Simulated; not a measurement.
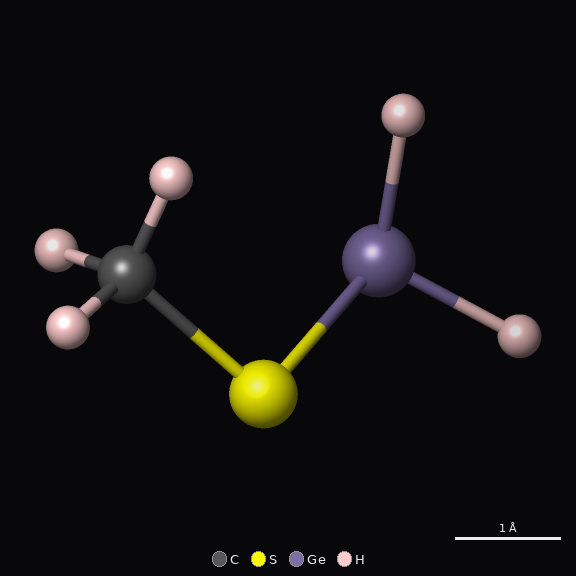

The structure as it stands in the input.

The calculation was set up as follows.

```yaml
crystal:
  periodic: [false, false, false]
  atoms:
    - {symbol: C, position_ang: [-0.638755, 1.117072, -0.402116]}
    - {symbol: S, position_ang: [-0.851676, -0.165660, 0.859555]}
    - {symbol: Ge, position_ang: [0.635302, -1.648882, 0.181677]}
    - {symbol: H, position_ang: [-0.953794, 0.758653, -1.381499]}
    - {symbol: H, position_ang: [0.395589, 1.457808, -0.444751]}
    - {symbol: H, position_ang: [-1.275792, 1.952154, -0.111131]}
    - {symbol: H, position_ang: [1.964601, -0.906342, -0.127144]}
    - {symbol: H, position_ang: [0.816726, -2.622005, 1.369510]}
basis:
  gaussian: {orbitals: "6-31G*"}
magnetization: {spin_polarized: true, initial_magnetization: 1}
hamiltonian: {xc: {name: r2SCAN}}
md: {timestep: 1 fs, n_steps: 50, ensemble: nvt_nose_hoover, temperature: 500, initial_velocities: maxwell_boltzmann, seed: 478}
```

It was started with:

```sh
dft run in.yaml --threads 4 --pin off --events-out ev --progress --plain --max-ram 10444MiB
```

What the program printed (its end):

```
mean field -68461.33828658 eV, -2515.9077772701 hartree, gradient 1.4e-5 eV, S^2 0.753194; 1 other end points of the search recorded, 0 dependent functions left out
the calculation of the forces begins
reference -68461.33829930 eV, -2515.9077777373 hartree; 30, 29 occupied and 49, 50 virtual orbitals, 964 factors
md step    50: t =    50.00 fs  T =   233.2 K  F+E_penalty+E_count = -68461.33828658 eV  E_kin = 0.180865 eV  conserved = -68461.17943668 eV  (34 SCF iters)
Total energy: -68461.33829930 eV, -2515.9077777373 hartree
Atom 0 at    -0.591138     1.165941    -0.334678 Å, force    -1.694826     0.928052    -1.870707 eV/Å
Atom 1 at    -0.888637    -0.143223     0.841510 Å, force     0.293954    -0.772001     0.437270 eV/Å
Atom 2 at     0.639938    -1.675455     0.188920 Å, force    -0.623013     0.212871    -0.696497 eV/Å
Atom 3 at    -0.431309     0.770050    -1.382422 Å, force     0.296181     0.482449     1.094240 eV/Å
Atom 4 at     0.148586     1.876714     0.007062 Å, force     0.711079    -0.042392    -0.112906 eV/Å
Atom 5 at    -1.536898     1.787765    -0.435428 Å, force     0.736552    -0.768247     0.264663 eV/Å
Atom 6 at     1.518470    -1.116340    -0.981642 Å, force    -0.159979     0.118249     0.223028 eV/Å
Atom 7 at     1.522635    -2.059140     1.345884 Å, force     0.440053    -0.158981     0.660909 eV/Å
Dipole moment:     0.165290     0.189866    -0.230618 e Å
```

Self-consistency was reached.

Cost: the run behind this (8 atoms in its input) took 1.9 min of wall time on 4 threads of Arm Neoverse V2. The host was shared, and the program was a development build.
